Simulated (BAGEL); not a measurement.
# C4H2N (3-cyano propargyl radical) at ROHF/6-31G(d) (density fitting with cc-pvqz-jkfit, spherical functions)

Aim: the energy change on altering one bond length of C4H2N (3-cyano propargyl radical) at ROHF/6-31G* (density fitting with cc-pvqz-jkfit, spherical functions), from 2 runs. 

Program for the calculation: BAGEL 1.2.2.

2 further runs of the same task are left out: 2 set aside as unsound or not needed.

**1. The structure to begin with**

C4H2N has 7 atoms, charge 0, and is taken as a doublet. SMILES: `[CH2]C#CC#N`. Geometry: relaxed at PBE0-D4/def2-TZVP.

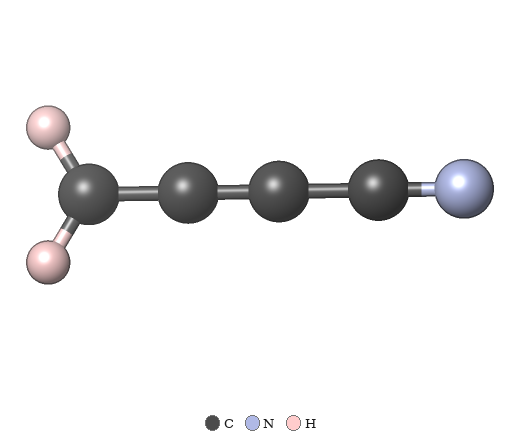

Viewed from a chosen angle; carbon dark grey, nitrogen light blue, hydrogen pink.

**2. A single-point energy at ROHF/6-31G(d) (density fitting with cc-pvqz-jkfit, spherical functions)**

input.json reads:

```json
{ "bagel": [

{
  "title": "molecule",
  "basis": "6-31gs.json",
  "df_basis": "cc-pvqz-jkfit",
  "angstrom": true,
  "geometry": [
    { "atom": "C", "xyz": [      -0.701580,       1.011680,       1.160530 ] },
    { "atom": "C", "xyz": [      -0.142800,       0.206020,       0.236250 ] },
    { "atom": "C", "xyz": [       0.367910,      -0.530380,      -0.608550 ] },
    { "atom": "C", "xyz": [       0.928280,      -1.338610,      -1.535550 ] },
    { "atom": "N", "xyz": [       1.409810,      -2.033040,      -2.332040 ] },
    { "atom": "H", "xyz": [      -1.626620,       0.732290,       1.650610 ] },
    { "atom": "H", "xyz": [      -0.235000,       1.952040,       1.428770 ] }
  ]
},

{ "title": "rohf", "nopen": 1 },

{ "title": "print", "file": "orbitals.molden", "orbitals": true }

]}
```

The basis set 6-31G* is read from a file made from the Basis Set Exchange's data (not shown).

Launch:

```bash
$ BAGEL_NUM_THREADS=1 BAGEL input.json > input.out
```

The program printed:

```text
* using 1 threads per process

  ===============================================================
  ===============================================================

  *** Geometry ***

  { "atom" : "C", "xyz" : [     -1.325794,      1.911798,      2.193084 ] },
  { "atom" : "C", "xyz" : [     -0.269853,      0.389321,      0.446448 ] },
  { "atom" : "C", "xyz" : [      0.695249,     -1.002273,     -1.149993 ] },
  { "atom" : "C", "xyz" : [      1.754195,     -2.529606,     -2.901769 ] },
  { "atom" : "N", "xyz" : [      2.664155,     -3.841889,     -4.406917 ] },
  { "atom" : "H", "xyz" : [     -3.073866,      1.383828,      3.119201 ] },
  { "atom" : "H", "xyz" : [     -0.444086,      3.688821,      2.699984 ] },

  Number of auxiliary basis functions:      632

  Since a DF basis is specified, we compute 2- and 3-index integrals:
    o Being stored without compression. Storage requirement is 0.028 GB

  Number of basis functions:       74
  Number of electrons      :       33

    * METHOD: MOLECULE                             0.38

  *** Open-shell HF ***

  === Nuclear Repulsion ===
   115.3657425521

      * DIIS with orbital gradients will be used.

  === ROHF iteration (6-31gs.json) ===
      0       -206.75766642          0.04052322           0.12
      1       -206.83167286          0.03815586           0.12
      2       -206.84333160          0.03600028           0.12
      3       -206.95840308          0.00258853           0.12
      4       -206.95948279          0.00165648           0.12
      5       -206.96012615          0.00077078           0.12
      6       -206.96056610          0.00067015           0.12
      7       -206.96105743          0.00055366           0.12
      8       -206.96116828          0.00020444           0.12
      9       -206.96219659          0.00008571           0.12
     10       -206.96217008          0.00005231           0.12
     11       -206.96221484          0.00003031           0.12
     12       -206.96218086          0.00001472           0.12
     13       -206.96220425          0.00000930           0.12
     14       -206.96220833          0.00000736           0.12
     15       -206.96221378          0.00000255           0.12
     16       -206.96220786          0.00000145           0.12
     17       -206.96220642          0.00000079           0.12
     18       -206.96220670          0.00000030           0.12
     19       -206.96220723          0.00000017           0.12
     20       -206.96220736          0.00000009           0.12
     21       -206.96220729          0.00000004           0.12
     22       -206.96220727          0.00000002           0.12
     23       -206.96220728          0.00000002           0.12
     24       -206.96220728          0.00000001           0.12
    * SCF iteration converged.

    * S^2 (ROHF) is 0.7500

    * Permanent dipole moment:
           (    0.834862,    -1.203891,    -1.380972) a.u.

    * METHOD: ROHF                                 3.16

    * METHOD: PRINT                                0.01

  ===============================================================
```

Wall time 3.9 s (1 thread of Arm Neoverse V1, shared host); peak memory 0.12 GiB.

**3. The distorted shape at the same level**

input.json reads:

```json
{ "bagel": [

{
  "title": "molecule",
  "basis": "6-31gs.json",
  "df_basis": "cc-pvqz-jkfit",
  "angstrom": true,
  "geometry": [
    { "atom": "C", "xyz": [   -0.424092,    1.095490,    1.013519 ] },
    { "atom": "C", "xyz": [    0.134688,    0.289830,    0.089239 ] },
    { "atom": "C", "xyz": [    0.645398,   -0.446570,   -0.755561 ] },
    { "atom": "C", "xyz": [    1.205768,   -1.254800,   -1.682561 ] },
    { "atom": "N", "xyz": [    1.687298,   -1.949230,   -2.479051 ] },
    { "atom": "H", "xyz": [   -1.626620,    0.732290,    1.650610 ] },
    { "atom": "H", "xyz": [    0.042488,    2.035850,    1.281759 ] }
  ]
},
{ "title": "rohf", "nopen": 1 },
{ "title": "print", "file": "orbitals.molden", "orbitals": true }

]}
```

The basis set 6-31G* is read from a file made from the Basis Set Exchange's data (not shown).

Launch:

```bash
$ BAGEL_NUM_THREADS=1 BAGEL input.json > input.out
```

The program printed:

```text
* using 1 threads per process

  ===============================================================
  ===============================================================

  *** Geometry ***

  { "atom" : "C", "xyz" : [     -0.801418,      2.070176,      1.915273 ] },
  { "atom" : "C", "xyz" : [      0.254523,      0.547699,      0.168637 ] },
  { "atom" : "C", "xyz" : [      1.219625,     -0.843895,     -1.427803 ] },
  { "atom" : "C", "xyz" : [      2.278571,     -2.371228,     -3.179579 ] },
  { "atom" : "N", "xyz" : [      3.188531,     -3.683511,     -4.684727 ] },
  { "atom" : "H", "xyz" : [     -3.073866,      1.383828,      3.119201 ] },
  { "atom" : "H", "xyz" : [      0.080291,      3.847199,      2.422173 ] },

  Number of auxiliary basis functions:      632

  Since a DF basis is specified, we compute 2- and 3-index integrals:
    o Being stored without compression. Storage requirement is 0.028 GB

  Number of basis functions:       74
  Number of electrons      :       33

    * METHOD: MOLECULE                             0.38

  *** Open-shell HF ***

  === Nuclear Repulsion ===
   114.3534516933

      * DIIS with orbital gradients will be used.

  === ROHF iteration (6-31gs.json) ===
      0       -206.69921481          0.04055438           0.12
      1       -206.78142051          0.03814328           0.12
      2       -206.79615909          0.03559489           0.12
      3       -206.91187401          0.00265853           0.12
      4       -206.91302578          0.00169057           0.12
      5       -206.91369543          0.00078849           0.12
      6       -206.91414030          0.00067995           0.12
      7       -206.91460478          0.00058428           0.12
      8       -206.91478210          0.00024257           0.12
      9       -206.91570707          0.00009709           0.12
     10       -206.91580969          0.00006505           0.12
     11       -206.91585424          0.00004187           0.12
     12       -206.91579059          0.00001703           0.12
     13       -206.91582717          0.00001133           0.12
     14       -206.91583658          0.00000710           0.12
     15       -206.91583859          0.00000305           0.12
     16       -206.91583276          0.00000180           0.12
     17       -206.91583152          0.00000120           0.12
     18       -206.91583129          0.00000056           0.12
     19       -206.91583244          0.00000031           0.12
     20       -206.91583245          0.00000019           0.12
     21       -206.91583244          0.00000006           0.12
     22       -206.91583234          0.00000002           0.12
     23       -206.91583236          0.00000001           0.12
     24       -206.91583237          0.00000001           0.12
    * SCF iteration converged.

    * S^2 (ROHF) is 0.7500

    * Permanent dipole moment:
           (    0.807973,    -1.192769,    -1.354321) a.u.

    * METHOD: ROHF                                 3.17

    * METHOD: PRINT                                0.01

  ===============================================================
```

Wall time 3.9 s (1 thread of Arm Neoverse V1, shared host); peak memory 0.12 GiB.

**4. Results**

Level: ROHF/6-31G* (density fitting with cc-pvqz-jkfit, spherical functions).

```
                                                         quantity          value
                                        first shape: total energy  -206.96221 Eh
                                       first shape: dipole moment         5.12 D
                                                first shape: ⟨S²⟩          0.750
                                    distorted shape: total energy  -206.91583 Eh
                                   distorted shape: dipole moment         5.03 D
                                            distorted shape: ⟨S²⟩          0.750
energy change with the C1–H6 bond stretched from 1.083 to 1.409 Å       1.262 eV
```

**Reading.** With the C1–H6 bond stretched from 1.083 to 1.409 Å the energy rises by 1.26 eV (122 kJ/mol). The first shape isn't relaxed at this level, so the change isn't measured from a minimum.
